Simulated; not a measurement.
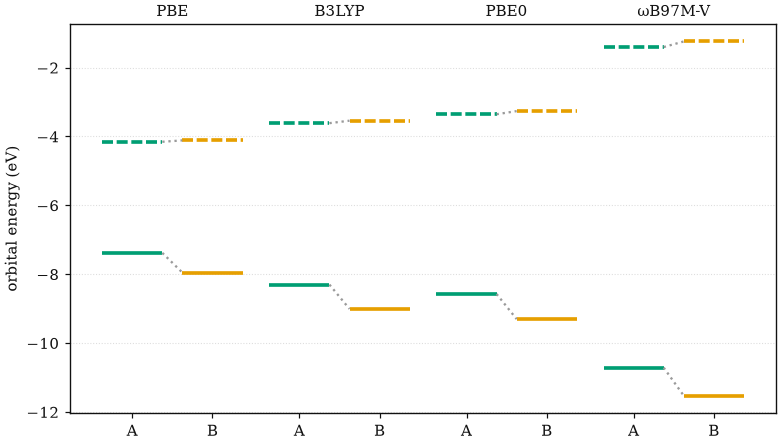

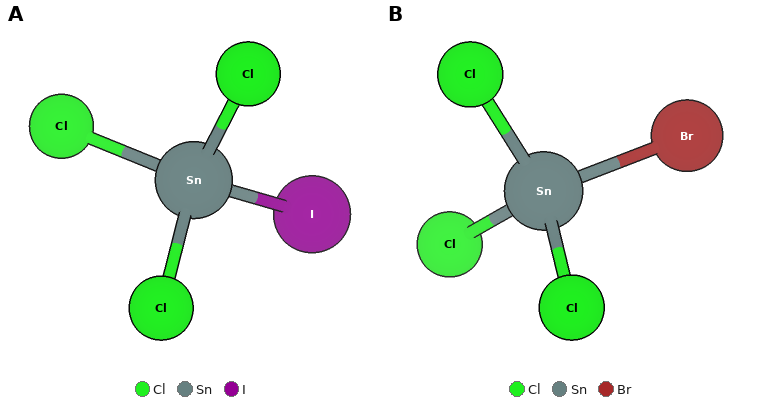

One change: A, SnICl₃ (SMILES [Cl][Sn]([Cl])([Cl])[I]), becomes B, SnBrCl₃ (SMILES [Cl][Sn]([Cl])([Cl])[Br]). I on Sn is replaced by Br. HOMO (solid) and LUMO (dashed) computed in def2-TZVPP at PBE0-D4/def2-TZVP geometries, both minima by their frequencies, gas phase.

**What does the change do to HOMO and LUMO?**

PBE: the HOMO falls by 0.57 eV, the LUMO rises by 0.04 eV, and the separation goes from 3.23 to 3.84 eV. B3LYP: the HOMO falls by 0.71 eV, the LUMO rises by 0.07 eV, and the separation goes from 4.69 to 5.47 eV. PBE0: the HOMO falls by 0.73 eV, the LUMO rises by 0.09 eV, and the separation goes from 5.22 to 6.04 eV. ωB97M-V: the HOMO falls by 0.82 eV, the LUMO rises by 0.16 eV, and the separation goes from 9.31 to 10.29 eV.

**Do the functionals agree on the effect?**

They agree on the direction for both levels; the HOMO shift lies between −0.82 and −0.57 eV and the LUMO shift between 0.04 and 0.16 eV, while the separations themselves differ by up to 6.4 eV between functionals.

Note: core potentials past krypton; spin-orbit coupling is left out, and with Sn and I it can shift these values.
